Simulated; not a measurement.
```xyz
16
Lattice="4.7709 0.0000 0.0051 0.0000 5.8245 0.0000 -1.9863 0.0000 7.2505" Properties=species:S:1:pos:R:3 pbc="T T T"
Ta    1.4160    2.9123    5.5166
Ta    1.3686    2.9123    1.7391
Ta   -0.7939    0.0000    5.7922
Ta    3.5785    0.0000    1.4634
Ni    1.3923    0.0000    3.6278
O     0.2955    4.6546    4.7184
O     2.4891    4.6546    2.5373
O     2.6928    1.5019    5.8571
O     0.0919    1.5019    1.3986
O     2.4891    1.1700    2.5373
O     0.2955    1.1700    4.7184
O     0.0919    4.3226    1.3986
O     2.6928    4.3226    5.8571
O     2.3854    2.9123    0.0026
O     2.3854    0.0000    0.0026
O     1.3923    2.9123    3.6278
```

Space group P2/m; a generated structure, not necessarily the stable one; the program warned that a starting moment wasn't kept; spin-polarised.

Theory: Kohn-Sham DFT of a periodic cell, PBE, SPMS NC.

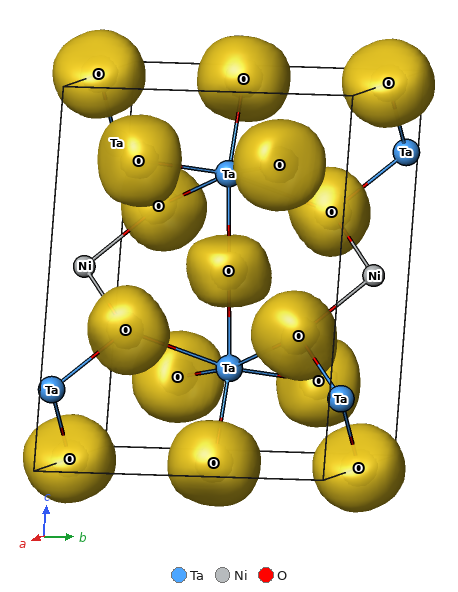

Ta$_{4}$NiO$_{11}$. Isosurface of the ELF at 0.7 (yellow), seen slightly off an axis. Core shells and regions of very low density are left out. Sticks mark near contacts.

Core electrons are replaced by pseudopotentials, and the valence fields are smoothed inside the atomic spheres.

Q: Identify the bonds, lone pairs and shells in this picture.

A: The surface consists of eleven regions wrapped around O (the valence shell of each), counted in one cell of 16 atoms. Any copies at cell faces, edges or corners count once. Along the contacts the grid gives the following. Ta–O (1.89 Å): the ELF peaks at about 0.85 in the valence shell of O, 0.5 Å from its nucleus, and drops to about 0.25 between the two atoms: no shared electron pair shows on this line. Ni–O (1.94 Å): the ELF peaks at about 0.85 in the valence shell of O, 0.6 Å from its nucleus, and is about 0.20 at the midpoint; no localised pair shows between them.

Q: Does the calculation make it a metal, or give it a gap?

A: It is gapped, with a Kohn–Sham gap of 0.72 eV on the k-point mesh (the band edges may lie off the mesh, which would make the gap smaller).

The PBE single point behind this (16 atoms in its input) took 3.2 min of wall time on 8 threads of Arm Neoverse V2, with a peak memory of 4.7 GiB. Launch command: `dft run input.yaml --threads 8 --pin off --max-ram 20480MiB --backend cpu --events-out ev --progress --plain --runs-dir out`. The host was shared, and the program was a development build.
